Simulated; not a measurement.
# SiHCl₂F: molecular dynamics (part 1 of 3)

System: SiHCl₂F.
Method: RKS B3LYP/def2-mTZVP.

It belongs to a series of runs on one base structure; here: dynamics from the highest image of the converged band. Figures and captions count atoms from 1; the log counts them from 0 in places.

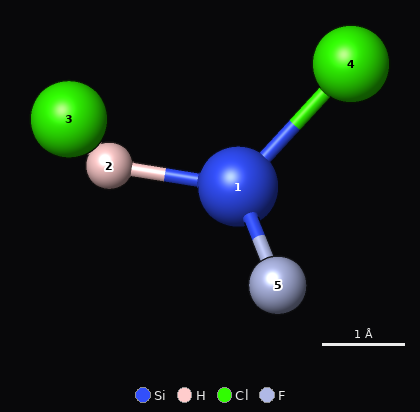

**Figure 1.** The starting structure (ball-and-stick view, seen on its broad side; atoms are numbered from 1 in the order of the input).

**Input file**
```yaml
crystal:
  periodic: [false, false, false]
  atoms:
    - { symbol: Si, position_ang: [-0.389392, 0.01644, 0.334467] }
    - { symbol: H, position_ang: [0.814133, -0.041803, 1.397858] }
    - { symbol: Cl, position_ang: [2.208138, 0.035907, 0.499844] }
    - { symbol: Cl, position_ang: [-0.840899, 1.680222, -0.787177] }
    - { symbol: F, position_ang: [-0.616981, -1.250066, -0.61339] }
basis:
  gaussian: { orbitals: def2-mTZVP }
hamiltonian:
  xc: b3lyp
md:
  timestep: 0.5
  n_steps: 200
  ensemble: nve
  temperature: 300.0
  initial_velocities: maxwell_boltzmann
  seed: 11698
```

Run on 2 threads of Arm Neoverse V1, 24 GiB of memory available, shared host.

Launched with:
```bash
dft run input.yaml --threads 2 --pin off --max-ram 3072MiB --backend cpu --events-out ev --progress --plain --runs-dir out
```

**Log**
```
Engine: dft, aarch64-unknown-linux-gnu
Functional definition: B3LYP
  parameter a0 = 0.2
  parameter ax = 0.72
  parameter ac = 0.81
  exchange = (1 - a0 - ax)*slater_x + ax*b88_x + a0*exact_x
  correlation = (1 - ac)*vwn_rpa_c + ac*lyp_c
823 factors; integrals over basis functions are off by at most 4.6e-4 eV
mean field evaluation 1: about -35657.9459 eV, gradient 3.8e1 eV
mean field evaluation 2: about -35651.3265 eV, gradient 7.2e1 eV
mean field evaluation 4: about -35660.4128 eV, gradient 3.0e0 eV
mean field evaluation 8: about -35660.4523 eV, gradient 5.9e-2 eV
mean field -35660.45227510 eV, -1310.4974495871 hartree, gradient 8.0e-5 eV, S^2 0.000000; 0 other end points of the search recorded, 0 dependent functions left out
the calculation of the forces begins
reference -35660.45251447 eV, -1310.4974583838 hartree; 29, 29 occupied and 59, 59 virtual orbitals, 823 factors
md step     0: t =     0.00 fs  T =   300.0 K  F+E_penalty+E_count = -35660.45227510 eV  E_kin = 0.116334 eV  conserved = -35660.33594110 eV  (25 SCF iters)
these checks for a lower state are left out or cut short: starts, cluster_reference, orbital_swaps, neighbouring_geometries, increment
823 factors; integrals over basis functions are off by at most 4.6e-4 eV
mean field evaluation 16: about -35660.4403 eV, gradient 2.9e-1 eV
mean field -35660.45215588 eV, -1310.4974452061 hartree, gradient 1.7e-5 eV, S^2 0.000000; 0 other end points of the search recorded, 0 dependent functions left out
the calculation of the forces begins
reference -35660.45239520 eV, -1310.4974540008 hartree; 29, 29 occupied and 59, 59 virtual orbitals, 823 factors
md step     1: t =     0.50 fs  T =   299.7 K  F+E_penalty+E_count = -35660.45215588 eV  E_kin = 0.116215 eV  conserved = -35660.33594074 eV  (25 SCF iters)
[... from here on the SCF iterations and repeated set-up lines of each step are left out, up to the last step ...]
md step     2: t =     1.00 fs  T =   298.7 K  F+E_penalty+E_count = -35660.45177089 eV  E_kin = 0.115831 eV  conserved = -35660.33593974 eV  (25 SCF iters)
md step     3: t =     1.50 fs  T =   297.1 K  F+E_penalty+E_count = -35660.45113626 eV  E_kin = 0.115198 eV  conserved = -35660.33593811 eV  (25 SCF iters)
md step     4: t =     2.00 fs  T =   294.9 K  F+E_penalty+E_count = -35660.45027841 eV  E_kin = 0.114343 eV  conserved = -35660.33593587 eV  (25 SCF iters)
md step     5: t =     2.50 fs  T =   292.2 K  F+E_penalty+E_count = -35660.44923376 eV  E_kin = 0.113301 eV  conserved = -35660.33593303 eV  (25 SCF iters)
md step     6: t =     3.00 fs  T =   289.1 K  F+E_penalty+E_count = -35660.44804872 eV  E_kin = 0.112119 eV  conserved = -35660.33592956 eV  (25 SCF iters)
md step     7: t =     3.50 fs  T =   285.9 K  F+E_penalty+E_count = -35660.44677992 eV  E_kin = 0.110854 eV  conserved = -35660.33592544 eV  (25 SCF iters)
md step     8: t =     4.00 fs  T =   282.6 K  F+E_penalty+E_count = -35660.44549482 eV  E_kin = 0.109574 eV  conserved = -35660.33592068 eV  (25 SCF iters)
md step     9: t =     4.50 fs  T =   279.4 K  F+E_penalty+E_count = -35660.44427222 eV  E_kin = 0.108357 eV  conserved = -35660.33591504 eV  (25 SCF iters)
md step    10: t =     5.00 fs  T =   276.7 K  F+E_penalty+E_count = -35660.44320383 eV  E_kin = 0.107295 eV  conserved = -35660.33590856 eV  (25 SCF iters)
md step    11: t =     5.50 fs  T =   274.6 K  F+E_penalty+E_count = -35660.44239520 eV  E_kin = 0.106494 eV  conserved = -35660.33590112 eV  (25 SCF iters)
md step    12: t =     6.00 fs  T =   273.5 K  F+E_penalty+E_count = -35660.44196729 eV  E_kin = 0.106075 eV  conserved = -35660.33589263 eV  (25 SCF iters)
md step    13: t =     6.50 fs  T =   273.8 K  F+E_penalty+E_count = -35660.44205792 eV  E_kin = 0.106175 eV  conserved = -35660.33588301 eV  (25 SCF iters)
md step    14: t =     7.00 fs  T =   275.8 K  F+E_penalty+E_count = -35660.44282318 eV  E_kin = 0.106951 eV  conserved = -35660.33587212 eV  (25 SCF iters)
md step    15: t =     7.50 fs  T =   280.0 K  F+E_penalty+E_count = -35660.44443869 eV  E_kin = 0.108579 eV  conserved = -35660.33586010 eV  (25 SCF iters)
md step    16: t =     8.00 fs  T =   286.9 K  F+E_penalty+E_count = -35660.44709961 eV  E_kin = 0.111253 eV  conserved = -35660.33584695 eV  (25 SCF iters)
md step    17: t =     8.50 fs  T =   297.0 K  F+E_penalty+E_count = -35660.45102007 eV  E_kin = 0.115187 eV  conserved = -35660.33583292 eV  (26 SCF iters)
md step    18: t =     9.00 fs  T =   311.0 K  F+E_penalty+E_count = -35660.45643015 eV  E_kin = 0.120612 eV  conserved = -35660.33581849 eV  (26 SCF iters)
md step    19: t =     9.50 fs  T =   329.5 K  F+E_penalty+E_count = -35660.46356936 eV  E_kin = 0.127765 eV  conserved = -35660.33580449 eV  (27 SCF iters)
md step    20: t =    10.00 fs  T =   353.0 K  F+E_penalty+E_count = -35660.47267481 eV  E_kin = 0.136882 eV  conserved = -35660.33579241 eV  (26 SCF iters)
md step    21: t =    10.50 fs  T =   382.1 K  F+E_penalty+E_count = -35660.48396074 eV  E_kin = 0.148176 eV  conserved = -35660.33578464 eV  (31 SCF iters)
md step    22: t =    11.00 fs  T =   417.2 K  F+E_penalty+E_count = -35660.49758561 eV  E_kin = 0.161801 eV  conserved = -35660.33578468 eV  (30 SCF iters)
md step    23: t =    11.50 fs  T =   458.5 K  F+E_penalty+E_count = -35660.51360208 eV  E_kin = 0.177804 eV  conserved = -35660.33579805 eV  (30 SCF iters)
md step    24: t =    12.00 fs  T =   505.6 K  F+E_penalty+E_count = -35660.53188362 eV  E_kin = 0.196052 eV  conserved = -35660.33583189 eV  (29 SCF iters)
md step    25: t =    12.50 fs  T =   557.4 K  F+E_penalty+E_count = -35660.55202671 eV  E_kin = 0.216132 eV  conserved = -35660.33589498 eV  (29 SCF iters)
md step    26: t =    13.00 fs  T =   611.8 K  F+E_penalty+E_count = -35660.57323392 eV  E_kin = 0.237237 eV  conserved = -35660.33599645 eV  (30 SCF iters)
md step    27: t =    13.50 fs  T =   665.5 K  F+E_penalty+E_count = -35660.59420101 eV  E_kin = 0.258059 eV  conserved = -35660.33614183 eV  (29 SCF iters)
md step    28: t =    14.00 fs  T =   713.7 K  F+E_penalty+E_count = -35660.61306609 eV  E_kin = 0.276740 eV  conserved = -35660.33632583 eV  (30 SCF iters)
md step    29: t =    14.50 fs  T =   750.4 K  F+E_penalty+E_count = -35660.62752492 eV  E_kin = 0.291002 eV  conserved = -35660.33652303 eV  (30 SCF iters)
md step    30: t =    15.00 fs  T =   770.0 K  F+E_penalty+E_count = -35660.63525094 eV  E_kin = 0.298573 eV  conserved = -35660.33667793 eV  (29 SCF iters)
md step    31: t =    15.50 fs  T =   768.5 K  F+E_penalty+E_count = -35660.63473322 eV  E_kin = 0.298025 eV  conserved = -35660.33670813 eV  (29 SCF iters)
md step    32: t =    16.00 fs  T =   747.6 K  F+E_penalty+E_count = -35660.62645689 eV  E_kin = 0.289923 eV  conserved = -35660.33653362 eV  (30 SCF iters)
md step    33: t =    16.50 fs  T =   716.5 K  F+E_penalty+E_count = -35660.61396984 eV  E_kin = 0.277833 eV  conserved = -35660.33613679 eV  (28 SCF iters)
md step    34: t =    17.00 fs  T =   692.0 K  F+E_penalty+E_count = -35660.60396475 eV  E_kin = 0.268341 eV  conserved = -35660.33562397 eV  (29 SCF iters)
md step    35: t =    17.50 fs  T =   694.5 K  F+E_penalty+E_count = -35660.60455241 eV  E_kin = 0.269332 eV  conserved = -35660.33522088 eV  (29 SCF iters)
md step    36: t =    18.00 fs  T =   739.4 K  F+E_penalty+E_count = -35660.62189212 eV  E_kin = 0.286735 eV  conserved = -35660.33515754 eV  (29 SCF iters)
md step    37: t =    18.50 fs  T =   828.7 K  F+E_penalty+E_count = -35660.65687425 eV  E_kin = 0.321367 eV  conserved = -35660.33550730 eV  (29 SCF iters)
md step    38: t =    19.00 fs  T =   949.0 K  F+E_penalty+E_count = -35660.70411748 eV  E_kin = 0.367992 eV  conserved = -35660.33612508 eV  (26 SCF iters)
md step    39: t =    19.50 fs  T =  1076.3 K  F+E_penalty+E_count = -35660.75412329 eV  E_kin = 0.417375 eV  conserved = -35660.33674866 eV  (30 SCF iters)
md step    40: t =    20.00 fs  T =  1186.3 K  F+E_penalty+E_count = -35660.79716653 eV  E_kin = 0.460005 eV  conserved = -35660.33716146 eV  (30 SCF iters)
md step    41: t =    20.50 fs  T =  1261.8 K  F+E_penalty+E_count = -35660.82659128 eV  E_kin = 0.489309 eV  conserved = -35660.33728273 eV  (29 SCF iters)
md step    42: t =    21.00 fs  T =  1297.1 K  F+E_penalty+E_count = -35660.84015174 eV  E_kin = 0.502999 eV  conserved = -35660.33715240 eV  (29 SCF iters)
md step    43: t =    21.50 fs  T =  1296.3 K  F+E_penalty+E_count = -35660.83954090 eV  E_kin = 0.502677 eV  conserved = -35660.33686437 eV  (30 SCF iters)
md step    44: t =    22.00 fs  T =  1270.1 K  F+E_penalty+E_count = -35660.82902597 eV  E_kin = 0.492513 eV  conserved = -35660.33651283 eV  (29 SCF iters)
md step    45: t =    22.50 fs  T =  1232.3 K  F+E_penalty+E_count = -35660.81401325 eV  E_kin = 0.477847 eV  conserved = -35660.33616609 eV  (29 SCF iters)
md step    46: t =    23.00 fs  T =  1196.8 K  F+E_penalty+E_count = -35660.79995386 eV  E_kin = 0.464088 eV  conserved = -35660.33586562 eV  (30 SCF iters)
md step    47: t =    23.50 fs  T =  1176.0 K  F+E_penalty+E_count = -35660.79164626 eV  E_kin = 0.456012 eV  conserved = -35660.33563401 eV  (30 SCF iters)
md step    48: t =    24.00 fs  T =  1179.4 K  F+E_penalty+E_count = -35660.79283147 eV  E_kin = 0.457347 eV  conserved = -35660.33548483 eV  (31 SCF iters)
md step    49: t =    24.50 fs  T =  1213.3 K  F+E_penalty+E_count = -35660.80594126 eV  E_kin = 0.470512 eV  conserved = -35660.33542965 eV  (30 SCF iters)
md step    50: t =    25.00 fs  T =  1280.1 K  F+E_penalty+E_count = -35660.83189359 eV  E_kin = 0.496412 eV  conserved = -35660.33548200 eV  (29 SCF iters)
md step    51: t =    25.50 fs  T =  1377.7 K  F+E_penalty+E_count = -35660.86988306 eV  E_kin = 0.534228 eV  conserved = -35660.33565536 eV  (30 SCF iters)
md step    52: t =    26.00 fs  T =  1498.9 K  F+E_penalty+E_count = -35660.91718898 eV  E_kin = 0.581232 eV  conserved = -35660.33595718 eV  (30 SCF iters)
md step    53: t =    26.50 fs  T =  1631.7 K  F+E_penalty+E_count = -35660.96910242 eV  E_kin = 0.632727 eV  conserved = -35660.33637526 eV  (29 SCF iters)
md step    54: t =    27.00 fs  T =  1759.5 K  F+E_penalty+E_count = -35661.01917669 eV  E_kin = 0.682318 eV  conserved = -35660.33685864 eV  (29 SCF iters)
md step    55: t =    27.50 fs  T =  1863.9 K  F+E_penalty+E_count = -35661.06008117 eV  E_kin = 0.722783 eV  conserved = -35660.33729856 eV  (28 SCF iters)
md step    56: t =    28.00 fs  T =  1928.4 K  F+E_penalty+E_count = -35661.08531094 eV  E_kin = 0.747783 eV  conserved = -35660.33752832 eV  (26 SCF iters)
md step    57: t =    28.50 fs  T =  1945.2 K  F+E_penalty+E_count = -35661.09169934 eV  E_kin = 0.754328 eV  conserved = -35660.33737097 eV  (28 SCF iters)
md step    58: t =    29.00 fs  T =  1921.7 K  F+E_penalty+E_count = -35661.08194984 eV  E_kin = 0.745193 eV  conserved = -35660.33675651 eV  (28 SCF iters)
md step    59: t =    29.50 fs  T =  1881.5 K  F+E_penalty+E_count = -35661.06546014 eV  E_kin = 0.729602 eV  conserved = -35660.33585820 eV  (29 SCF iters)
md step    60: t =    30.00 fs  T =  1858.0 K  F+E_penalty+E_count = -35661.05557932 eV  E_kin = 0.720477 eV  conserved = -35660.33510234 eV  (29 SCF iters)
md step    61: t =    30.50 fs  T =  1878.5 K  F+E_penalty+E_count = -35661.06336157 eV  E_kin = 0.728430 eV  conserved = -35660.33493199 eV  (29 SCF iters)
md step    62: t =    31.00 fs  T =  1949.0 K  F+E_penalty+E_count = -35661.09126159 eV  E_kin = 0.755797 eV  conserved = -35660.33546447 eV  (29 SCF iters)
md step    63: t =    31.50 fs  T =  2050.4 K  F+E_penalty+E_count = -35661.13150279 eV  E_kin = 0.795112 eV  conserved = -35660.33639042 eV  (29 SCF iters)
md step    64: t =    32.00 fs  T =  2148.8 K  F+E_penalty+E_count = -35661.17047961 eV  E_kin = 0.833250 eV  conserved = -35660.33722995 eV  (29 SCF iters)
md step    65: t =    32.50 fs  T =  2212.7 K  F+E_penalty+E_count = -35661.19568707 eV  E_kin = 0.858025 eV  conserved = -35660.33766204 eV  (29 SCF iters)
md step    66: t =    33.00 fs  T =  2225.2 K  F+E_penalty+E_count = -35661.20053920 eV  E_kin = 0.862899 eV  conserved = -35660.33764001 eV  (29 SCF iters)
md step    67: t =    33.50 fs  T =  2186.7 K  F+E_penalty+E_count = -35661.18526974 eV  E_kin = 0.847970 eV  conserved = -35660.33729949 eV  (29 SCF iters)
md step    68: t =    34.00 fs  T =  2110.1 K  F+E_penalty+E_count = -35661.15507049 eV  E_kin = 0.818252 eV  conserved = -35660.33681894 eV  (29 SCF iters)
md step    69: t =    34.50 fs  T =  2014.3 K  F+E_penalty+E_count = -35661.11744642 eV  E_kin = 0.781109 eV  conserved = -35660.33633719 eV  (29 SCF iters)
md step    70: t =    35.00 fs  T =  1918.9 K  F+E_penalty+E_count = -35661.08006109 eV  E_kin = 0.744128 eV  conserved = -35660.33593359 eV  (29 SCF iters)
md step    71: t =    35.50 fs  T =  1840.7 K  F+E_penalty+E_count = -35661.04943530 eV  E_kin = 0.713794 eV  conserved = -35660.33564157 eV  (29 SCF iters)
md step    72: t =    36.00 fs  T =  1791.9 K  F+E_penalty+E_count = -35661.03034564 eV  E_kin = 0.694877 eV  conserved = -35660.33546912 eV  (29 SCF iters)
md step    73: t =    36.50 fs  T =  1779.9 K  F+E_penalty+E_count = -35661.02563436 eV  E_kin = 0.690219 eV  conserved = -35660.33541519 eV  (29 SCF iters)
md step    74: t =    37.00 fs  T =  1807.0 K  F+E_penalty+E_count = -35661.03618726 eV  E_kin = 0.700709 eV  conserved = -35660.33547837 eV  (28 SCF iters)
md step    75: t =    37.50 fs  T =  1870.3 K  F+E_penalty+E_count = -35661.06093978 eV  E_kin = 0.725279 eV  conserved = -35660.33566049 eV  (29 SCF iters)
md step    76: t =    38.00 fs  T =  1962.2 K  F+E_penalty+E_count = -35661.09686610 eV  E_kin = 0.760904 eV  conserved = -35660.33596250 eV  (30 SCF iters)
md step    77: t =    38.50 fs  T =  2069.8 K  F+E_penalty+E_count = -35661.13900820 eV  E_kin = 0.802634 eV  conserved = -35660.33637444 eV  (29 SCF iters)
md step    78: t =    39.00 fs  T =  2176.1 K  F+E_penalty+E_count = -35661.18070004 eV  E_kin = 0.843842 eV  conserved = -35660.33685814 eV  (29 SCF iters)
md step    79: t =    39.50 fs  T =  2261.4 K  F+E_penalty+E_count = -35661.21424447 eV  E_kin = 0.876918 eV  conserved = -35660.33732627 eV  (29 SCF iters)
md step    80: t =    40.00 fs  T =  2307.2 K  F+E_penalty+E_count = -35661.23233496 eV  E_kin = 0.894704 eV  conserved = -35660.33763071 eV  (29 SCF iters)
md step    81: t =    40.50 fs  T =  2302.2 K  F+E_penalty+E_count = -35661.23034030 eV  E_kin = 0.892751 eV  conserved = -35660.33758948 eV  (28 SCF iters)
md step    82: t =    41.00 fs  T =  2248.5 K  F+E_penalty+E_count = -35661.20898536 eV  E_kin = 0.871906 eV  conserved = -35660.33707905 eV  (29 SCF iters)
md step    83: t =    41.50 fs  T =  2165.7 K  F+E_penalty+E_count = -35661.17600936 eV  E_kin = 0.839829 eV  conserved = -35660.33618026 eV  (28 SCF iters)
md step    84: t =    42.00 fs  T =  2087.5 K  F+E_penalty+E_count = -35661.14475604 eV  E_kin = 0.809501 eV  conserved = -35660.33525536 eV  (28 SCF iters)
md step    85: t =    42.50 fs  T =  2047.5 K  F+E_penalty+E_count = -35661.12877377 eV  E_kin = 0.793977 eV  conserved = -35660.33479639 eV  (29 SCF iters)
md step    86: t =    43.00 fs  T =  2062.2 K  F+E_penalty+E_count = -35661.13473748 eV  E_kin = 0.799663 eV  conserved = -35660.33507469 eV  (28 SCF iters)
md step    87: t =    43.50 fs  T =  2121.5 K  F+E_penalty+E_count = -35661.15859894 eV  E_kin = 0.822685 eV  conserved = -35660.33591388 eV  (29 SCF iters)
md step    88: t =    44.00 fs  T =  2195.1 K  F+E_penalty+E_count = -35661.18806924 eV  E_kin = 0.851228 eV  conserved = -35660.33684095 eV  (29 SCF iters)
md step    89: t =    44.50 fs  T =  2248.5 K  F+E_penalty+E_count = -35661.20938314 eV  E_kin = 0.871940 eV  conserved = -35660.33744278 eV  (29 SCF iters)
md step    90: t =    45.00 fs  T =  2258.5 K  F+E_penalty+E_count = -35661.21339438 eV  E_kin = 0.875818 eV  conserved = -35660.33757677 eV  (29 SCF iters)
```

Cost: the B3LYP/def2-mTZVP dynamics run behind this (5 atoms in its input) needed 5.2 min on 2 threads of Arm Neoverse V1. The machine was shared, so the time is rough. The program was a development build.
